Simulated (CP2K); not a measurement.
**SeO2 (selenium dioxide) at Pade/SZV-MOLOPT-SR-GTH (core potential)**

Aim: the vertical singlet–triplet gap of SeO2 (selenium dioxide) at Pade/SZV-MOLOPT-SR-GTH (core potential), from 2 runs. 

The calculation is run with CP2K 2026.2.

1 further run of the same task is left out (it didn't finish).

### Step 1. The molecule

The species is SeO2 (3 atoms), meant as a singlet with charge 0. As SMILES, `O=[Se]=O`. Geometry: relaxed at PBE0-D4/def2-TZVP.

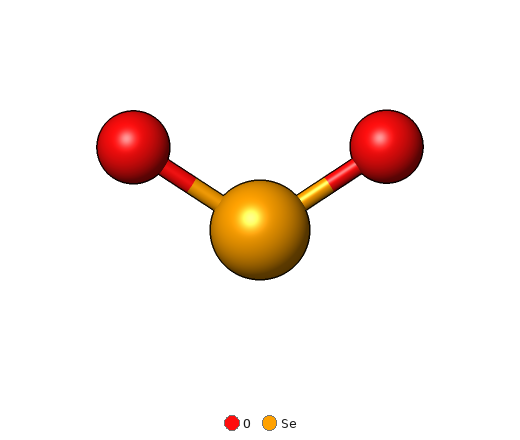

The structure, seen from a chosen angle (oxygen red, selenium orange).

### Step 2. A single-point energy at Pade/SZV-MOLOPT-SR-GTH (core potential)

run.inp

```
&GLOBAL
  PROJECT_NAME run
  RUN_TYPE ENERGY
  PRINT_LEVEL MEDIUM
&END GLOBAL

&FORCE_EVAL
  METHOD QS
  &DFT
    BASIS_SET_FILE_NAME BASIS_MOLOPT
    POTENTIAL_FILE_NAME GTH_POTENTIALS
    CHARGE 0
    MULTIPLICITY 1
    &QS
      METHOD GPW
      EPS_DEFAULT 1.0E-10
    &END QS
    &MGRID
      CUTOFF 400
      REL_CUTOFF 50
      NGRIDS 4
    &END MGRID
    &POISSON
      PERIODIC NONE
      POISSON_SOLVER MULTIPOLE
    &END POISSON
    &SCF
      SCF_GUESS ATOMIC
      EPS_SCF 1.0E-06
      MAX_SCF 100
      ADDED_MOS 10
      &DIAGONALIZATION
        ALGORITHM STANDARD
      &END DIAGONALIZATION
      &MIXING
        METHOD PULAY_MIXING
        ALPHA 0.2
        NBUFFER 4
      &END MIXING
    &END SCF
    &XC
      &XC_FUNCTIONAL PADE
      &END XC_FUNCTIONAL
    &END XC
    &PRINT
      &MOMENTS
        PERIODIC F
        REFERENCE COM
        MAX_MOMENT 1
      &END MOMENTS
      &MO ON
        ENERGIES T
        OCCUPATION_NUMBERS T
        NDIGITS 6
        &EACH
          QS_SCF 0
        &END EACH
        ADD_LAST NUMERIC
      &END MO
      &HIRSHFELD OFF
      &END HIRSHFELD
    &END PRINT
  &END DFT
  &SUBSYS
    &CELL
      ABC [angstrom] 8 9.7 7.4
      PERIODIC NONE
    &END CELL
    &COORD
      O      4.482940     3.524785     3.842255
      Se     3.517060     4.748445     3.486145
      O      4.098820     6.175215     3.913855
    &END COORD
    &KIND O
      BASIS_SET SZV-MOLOPT-SR-GTH-q6
      POTENTIAL GTH-PADE-q6
    &END KIND
    &KIND Se
      BASIS_SET SZV-MOLOPT-SR-GTH-q6
      POTENTIAL GTH-PADE-q6
    &END KIND
  &END SUBSYS
&END FORCE_EVAL
```

Run with:

```sh
$ OMP_NUM_THREADS=1 cp2k.psmp -i run.inp -o run.out
```

Log:

```text
CP2K| version string:                                       CP2K version 2026.2
[...]
 GLOBAL| Method name                                                        CP2K
[...]
 GLOBAL| Run type                                                         ENERGY
[...]
 *** WARNING in qs_environment.F:2210 :: More added MOs requested than     ***
 *** available. The full set of unoccupied MOs will be used. Use           ***
 *** 'ADDED_MOS -1' to always use all available MOs and to get rid of this ***
[...]
 DFT| Spin restricted Kohn-Sham (RKS) calculation                            RKS
 DFT| Multiplicity                                                             1
[...]
 DFT| Charge                                                                   0
[...]
 FUNCTIONAL| PADE:
 QS| Method:                                                                 GPW
[...]
 QS| Density cutoff [a.u.]:                                                200.0
[...]
 QS| Relative density cutoff [a.u.]:                                        25.0
[...]
                             - Atoms:                                          3
[...]
                             - Spherical basis functions:                     12
[...]
 Number of electrons:                                                         18
[...]
     1 NoMix/Diag. 0.20E+00    0.1     1.10902584       -41.4184331872 -4.14E+01
[...]
    18 Pulay/Diag. 0.20E+00    0.2     0.00000088       -41.1317977969 -7.74E-06
  *** SCF run converged in    18 steps ***
[...]
  Overlap energy of the core charge distribution:               0.00000233866069
  Self energy of the core charge distribution:               -101.93645879333175
  Core Hamiltonian energy:                                     28.38372240936009
  Hartree energy:                                              41.27697019984529
  Exchange-correlation energy:                                 -8.85603395148270
  Total energy:                                               -41.13179779694838
[...]
                     Mulliken Population Analysis
 #  Atom  Element  Kind  Atomic population                           Net charge
       1     O        1          6.508379                             -0.508379
       2     Se       2          4.982898                              1.017102
       3     O        1          6.508723                             -0.508723
 # Total charge                             18.000000                 -0.000000
[...]
  Dipole moment [Debye]
    X= -0.2249952E+01 Y= -0.2988258E+00 Z= -0.1141421E+01  Total=      2.5405553
 ENERGY| Total FORCE_EVAL ( QS ) energy [hartree]            -41.131797796948376
[...]
```

Run time: 4.2 s. Hardware: 1 thread of Arm Neoverse V2, shared host; peak memory 0.65 GiB.

### Step 3. The triplet

molecule.xyz

```xyz
3

O      0.450000    -1.291360     0.094840
Se    -0.515880    -0.067700    -0.261270
O      0.065880     1.359070     0.166440
```

molecule.inp

```
&GLOBAL
    PROJECT molecule
    RUN_TYPE ENERGY
    PRINT_LEVEL MEDIUM
&END GLOBAL
&FORCE_EVAL
    METHOD QUICKSTEP
    &DFT
        BASIS_SET_FILE_NAME BASIS_MOLOPT
        POTENTIAL_FILE_NAME GTH_POTENTIALS
        MULTIPLICITY 3
        UKS T
        &QS
            METHOD GPW
            EPS_DEFAULT 1.0E-10
        &END QS
        ! real-space grids
        &MGRID
            CUTOFF 400
            REL_CUTOFF 50
            NGRIDS 4
        &END MGRID
        &POISSON
            PERIODIC NONE
            POISSON_SOLVER MULTIPOLE
        &END POISSON
        ! self-consistent field
        &SCF
            SCF_GUESS ATOMIC
            EPS_SCF 1.0E-06
            MAX_SCF 30
            &OT
                MINIMIZER CG
                PRECONDITIONER FULL_ALL
            &END OT
            &OUTER_SCF
                EPS_SCF 1.0E-06
                MAX_SCF 10
            &END OUTER_SCF
        &END SCF
        ! exchange and correlation
        &XC
            &XC_FUNCTIONAL PADE
            &END XC_FUNCTIONAL
        &END XC
        ! extra output
        &PRINT
            &MOMENTS
                PERIODIC F
                REFERENCE COM
                MAX_MOMENT 1
            &END MOMENTS
            &MO_CUBES
                NLUMO 1
                NHOMO -1
                WRITE_CUBE F
            &END MO_CUBES
            &HIRSHFELD OFF
            &END HIRSHFELD
        &END PRINT
    &END DFT
    ! structure
    &SUBSYS
        &CELL
            ABC 8 9.7 7.4
            PERIODIC NONE
        &END CELL
        &TOPOLOGY
            COORD_FILE_NAME molecule.xyz
            COORD_FILE_FORMAT XYZ
            &CENTER_COORDINATES
            &END CENTER_COORDINATES
        &END TOPOLOGY
        &KIND O
            BASIS_SET SZV-MOLOPT-SR-GTH-q6
            POTENTIAL GTH-PADE-q6
        &END KIND
        &KIND Se
            BASIS_SET SZV-MOLOPT-SR-GTH-q6
            POTENTIAL GTH-PADE-q6
        &END KIND
    &END SUBSYS
&END FORCE_EVAL
```

Run with:

```sh
$ OMP_NUM_THREADS=1 cp2k.psmp molecule.inp > molecule.out
```

Log:

```text
CP2K| version string:                                       CP2K version 2026.2
[...]
 GLOBAL| Method name                                                        CP2K
[...]
 GLOBAL| Run type                                                         ENERGY
[...]
 DFT| Spin unrestricted (spin-polarized) Kohn-Sham calculation               UKS
 DFT| Multiplicity                                                             3
[...]
 DFT| Charge                                                                   0
[...]
 FUNCTIONAL| PADE:
 QS| Method:                                                                 GPW
[...]
 QS| Density cutoff [a.u.]:                                                200.0
[...]
 QS| Relative density cutoff [a.u.]:                                        25.0
[...]
                             - Atoms:                                          3
[...]
                             - Spherical basis functions:                     12
[...]
 Number of electrons:                                                         10
[...]
     1 OT CG       0.15E+00    0.3     0.16842726       -40.4688795724 -4.05E+01
[...]
    12 OT CG       0.28E+00    0.3     0.00000089       -41.0713028273 -8.49E-11
  *** SCF run converged in    12 steps ***
[...]
  Overlap energy of the core charge distribution:               0.00000233866069
  Self energy of the core charge distribution:               -101.93645879333175
  Core Hamiltonian energy:                                     28.42258968864240
  Hartree energy:                                              41.30320181086848
  Exchange-correlation energy:                                 -8.86063787212776
  Total energy:                                               -41.07130282728794
[...]
                     Mulliken Population Analysis
 #  Atom  Element  Kind  Atomic population (alpha,beta) Net charge  Spin moment
       1     O        1         3.612623     2.840644    -0.453268     0.771979
       2     Se       2         2.774773     2.318341     0.906886     0.456432
       3     O        1         3.612604     2.841014    -0.453618     0.771589
 # Total charge and spin       10.000000     8.000000     0.000000     2.000000
[...]
  Dipole moment [Debye]
    X= -0.1694619E+01 Y= -0.2258368E+00 Z= -0.8595773E+00  Total=      1.9135330
[...]
 HOMO - LUMO gap [eV] :    0.639446
 ENERGY| Total FORCE_EVAL ( QS ) energy [hartree]            -41.071302827287937
[...]
```

It took 24 s on 1 thread of Arm Neoverse V2, shared host; peak memory 0.52 GiB.

### Step 4. Outcome

At Pade/SZV-MOLOPT-SR-GTH (core potential):

| quantity | value |
| --- | --- |
| singlet: total energy | -41.13180 Eh |
| singlet: dipole moment | 2.54 D |
| singlet: HOMO energy | -6.64 eV |
| singlet: LUMO energy | -4.81 eV |
| singlet: HOMO–LUMO gap | 1.83 eV |
| triplet: total energy | -41.07130 Eh |
| triplet: dipole moment | 1.91 D |
| triplet: HOMO energy (highest over α and β) | -5.14 eV |
| triplet: ⟨S²⟩ | 2.003 |
| vertical energy of the triplet above the singlet | 1.646 eV |

In words: At this shape the triplet lies 1.65 eV (38 kcal/mol) above the singlet. In a minimal basis such a difference can be off by several eV, whatever the method.
